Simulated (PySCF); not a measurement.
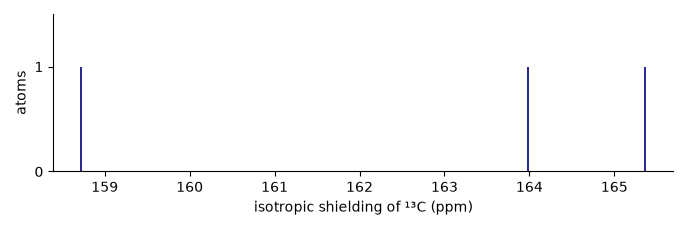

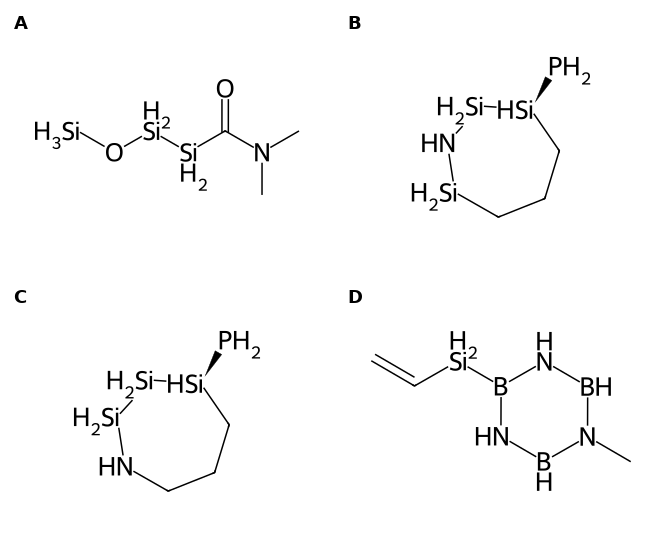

The sticks are computed shieldings of one of the molecules, for one fixed geometry (GFN2-xTB) with near-equal lines merged to their mean. Low shielding means a high chemical shift. Method: GIAO PBE0/pcSseg-1 NMR shielding, non-relativistic, gas phase (PySCF 2.14.0).

Question: Match the spectrum to a structure.

Answer: B, `P[Si@H]1CCC[SiH2]N[SiH2]1`. Its 3 C atoms give lines at 158.7, 164.0, 165.4 ppm.

The geometry is semi-empirical. Around B, P, Si such bond lengths and angles can be off by a tenth of an ångström or more and by several degrees, and values that hang on the shape move with them.

Run times: 4 timed runs behind this (PBE0/pcSseg-1 NMR shielding; inputs of 22 atoms) needed 99 s to 1.8 min of wall time each, on one thread of Arm Neoverse N1. The hosts were shared with other jobs.
